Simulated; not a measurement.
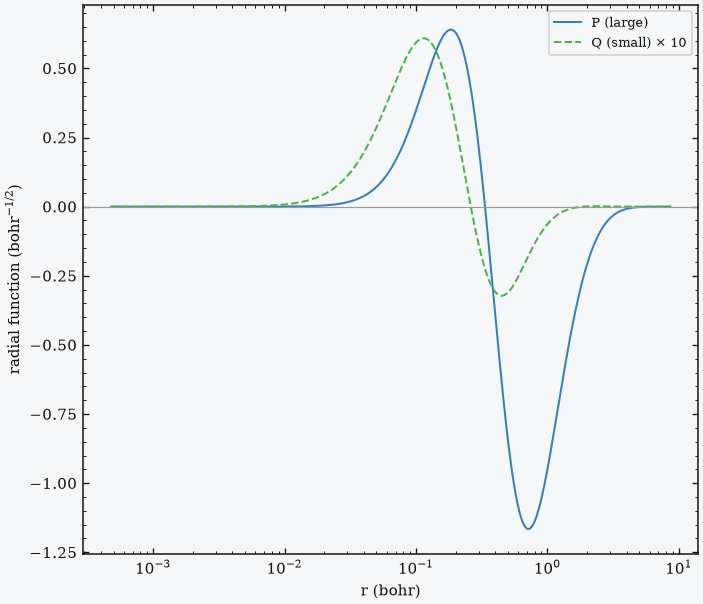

The large and small radial components of one occupied spinor. It is 5f5/2. The spinor has κ = 3: the large component has l = 3 and 1 radial node (r = 0.335 bohr), the small one has l = 2. The small component carries 0.075 % of the norm; ⟨r⟩ = 0.886 bohr and the eigenvalue is −43.2 eV. The nodes of P give n − l − 1 and its extent picks the shell; Q has as many nodes as P for κ < 0 and one more for κ > 0.

## Run report: Db²⁺, atomic calculation

System: the Db²⁺ ion in the configuration [Xe] 4f14 5d10 5f14 6s2 6p5.5 6d2.5 7s1 (6p1/2: 2, 6p3/2: 3.5, 6d3/2: 2.5).
Method: Dirac Kohn-Sham, LDA (Slater exchange, Perdew-Wang correlation), spin-unpolarised, spherical densities, point nucleus (the in-house radial solver).

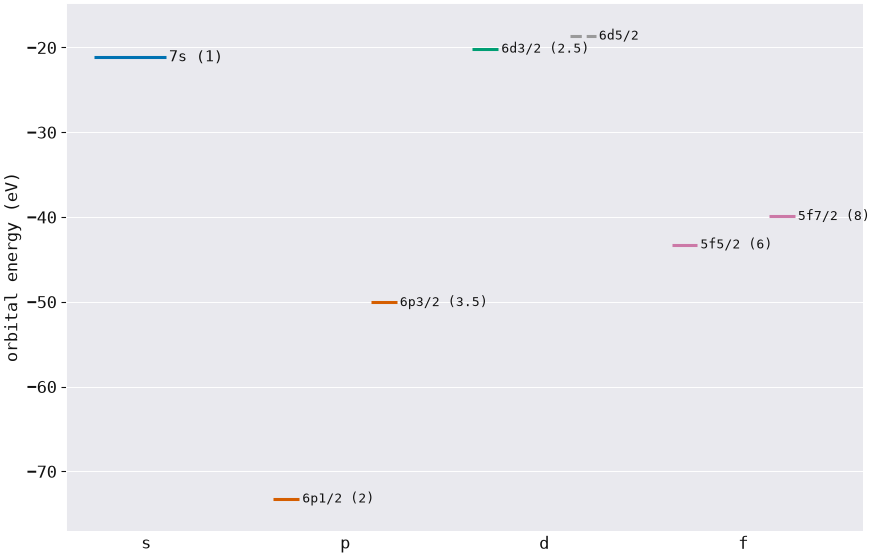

The outer levels are drawn by angular momentum (occupations in brackets, the lower j at the left of each column, empty levels dashed). The highest occupied level is 6d3/2 at −20.1 eV. From the top down the occupied levels run 6d3/2 (−20.1 eV), 7s (−21.2 eV), 5f7/2 (−39.9 eV), 5f5/2 (−43.2 eV), 6p3/2 (−50.0 eV), 6p1/2 (−73.2 eV). The lowest empty level drawn is 6d5/2 at −18.6 eV. Spin-orbit splittings: 6d 1.54 eV, 5f 3.35 eV, 6p 23.2 eV. The open 6p shell lies under a filled one.

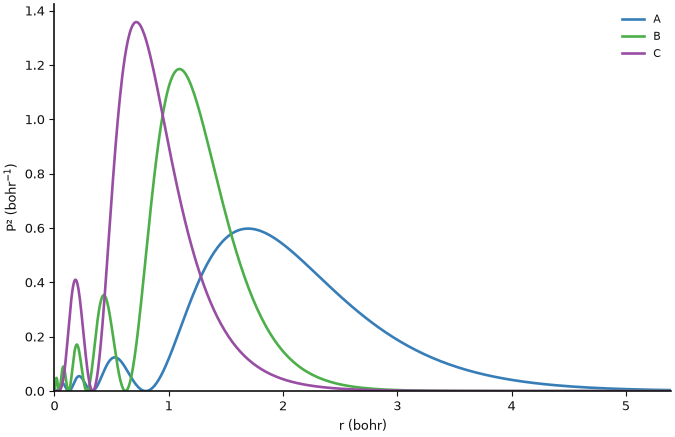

The radial probability densities P² (large components) of 6p1/2, 6d3/2 and 5f5/2. A is 6d3/2; B is 6p1/2; C is 5f5/2. 5f5/2: outer maximum at 0.716 bohr, ⟨r⟩ = 0.886 bohr, 1 node, eigenvalue −43.2 eV; 6p1/2: outer maximum at 1.09 bohr, ⟨r⟩ = 1.21 bohr, 4 nodes, eigenvalue −73.2 eV; 6d3/2: outer maximum at 1.69 bohr, ⟨r⟩ = 2.08 bohr, 3 nodes, eigenvalue −20.1 eV. The innermost lobes are too small to be seen at this scale.

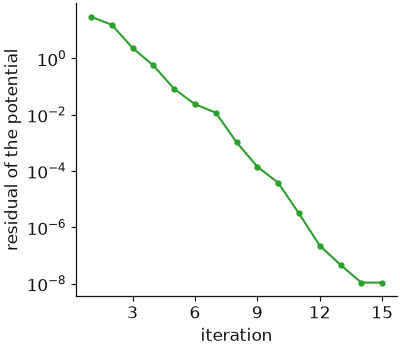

Convergence: residual of the potential against the iteration. The residual falls almost steadily, with no more than small rises or pauses. It goes from 30 to 1.1×10⁻⁸ in 15 steps.

Input and output of the run follow.

**The input**
```
Z 105
configuration [Hg] 5f14 6p5.5 6d2.5 7s1
relativity Dirac
functional lda,pw
spin unpolarised
j_filling energy
nucleus point
c 137.035999084
```

Energies in input and log are in hartree, lengths in bohr.

Launched within a batch (the task file carries these settings):
```bash
python <driver script> task.json out
```

**The program's output**
```
1s1/2   1   2.0000       -5942.96438290
2s1/2   1   2.0000       -1171.50440020
2p1/2   1   2.0000       -1133.33861869
2p3/2   1   4.0000        -854.57938899
3s1/2   1   2.0000        -308.15118297
3p1/2   1   2.0000        -291.02332323
3p3/2   1   4.0000        -224.59949867
3d3/2   1   4.0000        -199.36502741
3d5/2   1   6.0000        -187.17511049
4s1/2   1   2.0000         -84.93136216
4p1/2   1   2.0000         -76.97824235
4p3/2   1   4.0000         -58.54602646
4d3/2   1   4.0000         -46.53427004
4d5/2   1   6.0000         -43.37995534
4f5/2   1   6.0000         -27.54454820
4f7/2   1   8.0000         -26.64350255
5s1/2   1   2.0000         -20.89079406
5p1/2   1   2.0000         -17.52292880
5p3/2   1   4.0000         -12.50972550
5d3/2   1   4.0000          -7.72241589
5d5/2   1   6.0000          -6.99532418
5f5/2   1   6.0000          -1.58922092
5f7/2   1   8.0000          -1.46596627
6s1/2   1   2.0000          -3.75587502
6p1/2   1   2.0000          -2.69026456
6p3/2   1   3.5000          -1.83921538
6d3/2   1   2.5000          -0.74043305
6d5/2   1   0.0000          -0.68390073
7s1/2   1   1.0000          -0.77836098
Etot -39772.24227519132
Ekin 53852.11311870876
Encl -107437.85997216545
Eh 14411.887467988941
Exc -598.3828897235712
err 1.078411876291154e-08
it 15
```

**Orbitals**

```tsv
orbital	occupation	energy (eV)	⟨r⟩ (bohr)	outer maximum (bohr)
1s	2	−161716.3	0.01101	0.00617
2s	2	−31878.3	0.04532	0.0390
2p1/2	2	−30839.7	0.03590	0.0265
2p3/2	4	−23254.3	0.04811	0.0374
3s	2	−8385.2	0.1192	0.111
3p1/2	2	−7919.1	0.1111	0.102
3p3/2	4	−6111.7	0.1329	0.123
3d3/2	4	−5425.0	0.1136	0.0937
3d5/2	6	−5093.3	0.1198	0.0990
4s	2	−2311.1	0.2565	0.247
4p1/2	2	−2094.7	0.2531	0.242
4p3/2	4	−1593.1	0.2939	0.281
4d3/2	4	−1266.3	0.2863	0.267
4d5/2	6	−1180.4	0.2976	0.278
4f5/2	6	−749.525	0.2782	0.229
4f7/2	8	−725.007	0.2836	0.234
5s	2	−568.467	0.5147	0.496
5p1/2	2	−476.823	0.5277	0.504
5p3/2	4	−340.407	0.6120	0.582
5d3/2	4	−210.138	0.6597	0.609
5d5/2	6	−190.352	0.6873	0.632
6s	2	−102.203	1.108	1.02
6p1/2	2	−73.206	1.215	1.09
6p3/2	3.5	−50.048	1.474	1.31
5f5/2	6	−43.245	0.8859	0.716
5f7/2	8	−39.891	0.9119	0.731
7s	1	−21.180	2.734	2.46
6d3/2	2.5	−20.148	2.076	1.69
6d5/2	0	−18.610	2.201	1.80
```

**Slater integrals of the outer shells (hartree)**

| integral | value |
| --- | --- |
| F0(6d3/2,6d3/2) | 0.4355 |
| F2(6d3/2,6d3/2) | 0.2307 |
| F4(6d3/2,6d3/2) | 0.1532 |
| F0(6d3/2,7s1/2) | 0.3655 |
| G2(6d3/2,7s1/2) | 0.1340 |
| F0(6d3/2,5f7/2) | 0.5439 |
| F2(6d3/2,5f7/2) | 0.1663 |
| F4(6d3/2,5f7/2) | 0.0850 |
| G1(6d3/2,5f7/2) | 0.0784 |
| G3(6d3/2,5f7/2) | 0.0620 |
| G5(6d3/2,5f7/2) | 0.0477 |
| F0(6d3/2,5f5/2) | 0.5458 |
| F2(6d3/2,5f5/2) | 0.1619 |
| F4(6d3/2,5f5/2) | 0.0815 |
| G1(6d3/2,5f5/2) | 0.0711 |
| G3(6d3/2,5f5/2) | 0.0575 |
| G5(6d3/2,5f5/2) | 0.0445 |
| F0(6d3/2,6d5/2) | 0.4225 |
| F2(6d3/2,6d5/2) | 0.2232 |
| F4(6d3/2,6d5/2) | 0.1480 |

**Results in brief**

```tsv
quantity	value
outcome	converged
total energy	−39772.2423 hartree
kinetic energy	53852.1131 hartree
electron–nucleus energy	−107437.8600 hartree
Hartree energy	14411.8875 hartree
exchange–correlation energy	−598.382890 hartree
radius at density 0.001 e/bohr³	4.09 bohr
SCF iterations	15
hardware	1 CPU thread, shared host
```

Timing: the run behind this needed 0.24 s of wall time on one thread (processor not recorded).
